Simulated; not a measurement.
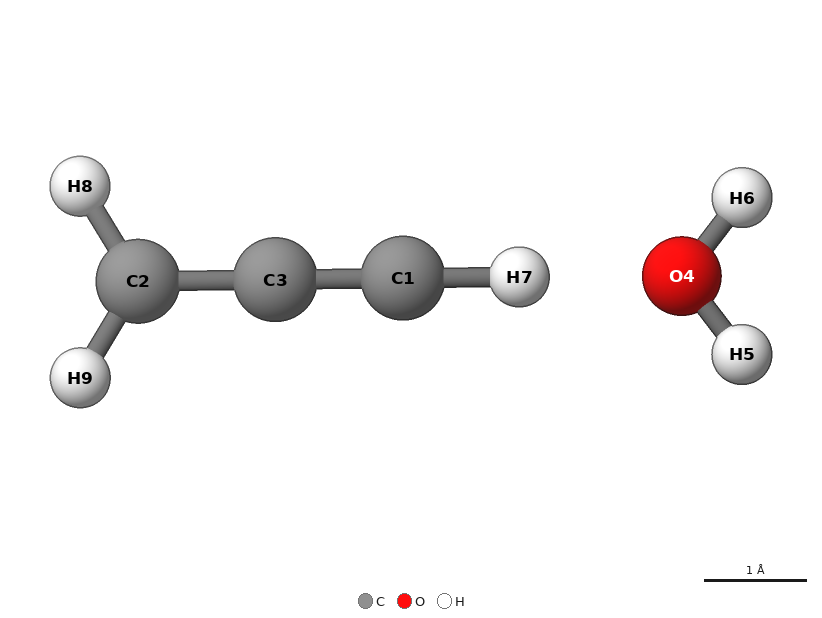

The species has charge +1 and is a spin singlet. The geometry was computed by an optimisation with PBE-D4/def2-SVP. No frequency run is at hand to confirm it as a minimum.

Question: Describe the coordination of atom 3.

Answer: C3 has 2 neighbours (C1 at 1.25, C2 at 1.35 Å); the arrangement is linear.

Question: How are the neighbours of atom 1 arranged?

Answer: C1 has 2 neighbours (C3 at 1.25, H7 at 1.14 Å); the arrangement is linear.

Question: Describe the coordination of atom 2.

Answer: C2 has 3 neighbours (C3 at 1.35, H8 at 1.11, H9 at 1.11 Å); the arrangement is trigonal planar.

Question: How are the neighbours of atom 4 arranged?

Answer: O4 has 2 neighbours (H5 at 0.98, H6 at 0.98 Å); the arrangement is bent.

The run behind this (9 atoms in its input) took 42 s of wall time on 2 threads of Arm Neoverse V1. The host was shared, and the program was a development build.
